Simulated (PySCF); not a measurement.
## Run report: S⁻, atomic calculation

System: S⁻, configuration 1s2 2s2 2p6 3s2 3p5, multiplicity 2.
Method: unrestricted PBE, dyall-acv3z, non-relativistic, point nucleus (PySCF).

## Key numbers

- outcome: converged; a filled orbital lies above zero
- total energy: −398.031859 hartree
- kinetic energy: 397.499226 hartree
- ⟨S²⟩: 0.755
- ⟨L²⟩: 2.03
- SCF iterations: 8
- hardware: 1 CPU thread, shared host
- CPU time: 1 s (integrals apart)

## Remarks

The highest filled orbital (3p, 1.11 eV) lies above zero. That is common for anions, where the functional's self-interaction leaves the outer electrons unbound; only the finite basis holds them, so such levels depend on it.

## Input file
```python
from pyscf import gto, scf, dft, mp, cc
import basis_set_exchange as bse
mol = gto.M(atom="S 0 0 0", charge=-1, spin=1, symmetry="D2h",
            basis=gto.basis.parse(bse.get_basis("dyall-acv3z", elements=["S"], fmt="nwchem")))
mf = dft.UKS(mol, xc="PBE")
mf.irrep_nelec = {'Ag': (3, 3), 'B1u': (2, 2), 'B2u': (2, 2), 'B3u': (2, 1)}
mf.kernel()
```

The script is an equivalent of what the driver set up; the driver started from orbitals of its own, so the log can be shorter than this script's would be, and it computed the properties (radii, ⟨L²⟩, response) afterwards. It held the occupations shell by shell, which the script's counts by irreducible representation don't always enforce.

## Log (extracts)
```
damping factor = 0
level_shift factor = 0
DIIS = <class 'pyscf.scf.diis.CDIIS'>
diis_start_cycle = 1
diis_space = 10
diis_damp = 0
SCF conv_tol = 1e-09
SCF conv_tol_grad = None
number electrons alpha = 9  beta = 8
XC functionals = PBE
    J. P. Perdew, K. Burke, and M. Ernzerhof.,  Phys. Rev. Lett. 77, 3865 (1996)
    J. P. Perdew, K. Burke, and M. Ernzerhof.,  Phys. Rev. Lett. 78, 1396 (1997)
    J. P. Perdew, K. Burke, and M. Ernzerhof.,  Phys. Rev. Lett. 77, 3865 (1996)
    J. P. Perdew, K. Burke, and M. Ernzerhof.,  Phys. Rev. Lett. 78, 1396 (1997)
cycle= 1 E= -398.03171053523  delta_E= -0.0141  |g|= 0.018  |ddm|= 0.17
cycle= 2 E= -398.031851722396  delta_E= -0.000141  |g|= 0.00391  |ddm|= 0.0191
cycle= 3 E= -398.031858521208  delta_E= -6.8e-06  |g|= 0.000822  |ddm|= 0.00339
cycle= 4 E= -398.031858727129  delta_E= -2.06e-07  |g|= 0.000801  |ddm|= 0.00173
cycle= 5 E= -398.031859091686  delta_E= -3.65e-07  |g|= 0.000224  |ddm|= 0.00107
cycle= 6 E= -398.031859131173  delta_E= -3.95e-08  |g|= 3.44e-05  |ddm|= 0.000337
cycle= 7 E= -398.031859132268  delta_E= -1.09e-09  |g|= 2.2e-06  |ddm|= 4.82e-05
cycle= 8 E= -398.031859132273  delta_E= -5.68e-12  |g|= 4.91e-07  |ddm|= 4.74e-06
converged SCF energy = -398.031859132273  <S^2> = 0.75480476  2S+1 = 2.004799
```

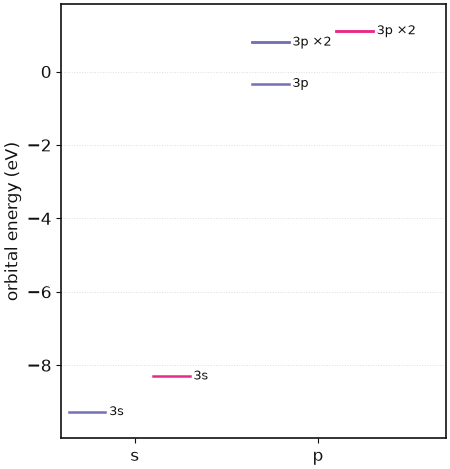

Figure 1. Orbital energies of the mean field, from the top down to −9.27 eV, by angular momentum, α spin at the left of each column and β at the right; ×n counts the orbitals under one label. The highest filled orbital is 3p β at 1.11 eV, the lowest empty one p β at 1.49 eV. A filled level above zero isn't a property of the atom (see the remarks).
